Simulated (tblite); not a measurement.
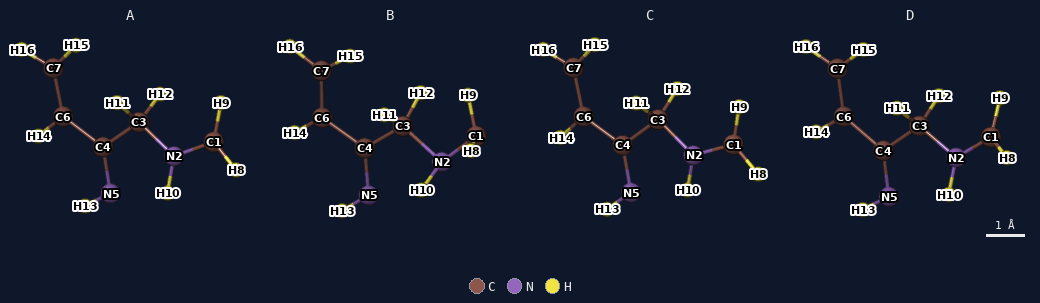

4 geometries from one relaxation of C5H9N2 (multiplicity 2), in shuffled order. The picture is a ball-and-stick view, seen from a free direction.

Method: GFN2-xTB geometry optimisation, gas phase (tblite). 

### Put them in the order of the run, from the start to the converged end.

B, D, A, C. They are steps 0, 16, 24, 85, at +141.2 kJ/mol, +22.7 kJ/mol, +8.19 kJ/mol relative to the last. The energy falls by 141.2 kJ/mol in 85 geometry steps. The largest move after the best rigid fit is that of H8, 1.11 Å. Largest moves by element: H 1.11 Å, N 0.43 Å, C 0.35 Å. Some distances before and after: C1–N2 1.469 → 1.343 Å, N2–H10 1.079 → 1.017 Å, C1–H8 1.110 → 1.070 Å, C4–C6 1.475 → 1.440 Å. Among the angles between lasting bonds that change: C1–N2–C3 107.0° → 125.3°, C1–N2–H10 108.4° → 122.4°, C4–C6–C7 114.6° → 126.6°.

Time and hardware: the GFN2-xTB geometry optimisation behind this (16 atoms in its input) took 0.51 s (wall time) on one thread of Arm Neoverse V1, with a peak memory of 0.17 GiB. The host was shared with other jobs, which can slow a run.
